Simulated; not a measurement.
# Work function of Ir(111) under C

PBEsol in the unnamed code; the work function is that of the covered face.

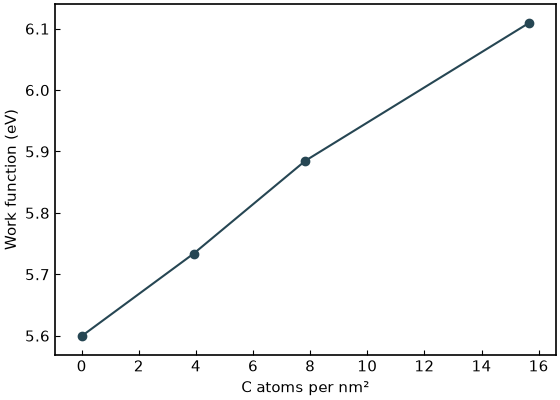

The clean face has 5.60 eV. With C the work function rises to 6.11 eV at 15.7 per nm², the densest layer that was run. C was placed at bridge sites in every run. Whether layers this dense form on the real surface, or with other sites, isn't tested.

Unless a measurement is named, the values are calculated.

Wall times in the study that this comes from, which may hold more runs than are used here (unnamed code, PBEsol, cutoff 420 eV), all on 4 threads of Arm Neoverse V1, shared host:

| run | formula | atoms | k-mesh | wall time |
| --- | --- | --- | --- | --- |
| relaxation of atoms | Ir | 4 | 13×13×1 | 16 s |
| relaxation of atoms and DOS | Ir16C | 17 | 7×7×1 | 13 min |
| relaxation of atoms and DOS | Ir8C | 18 | 7×7×1 | 13 min |
| relaxation of atoms | Ir4C | 5 | 13×13×1 | 1.8 min |
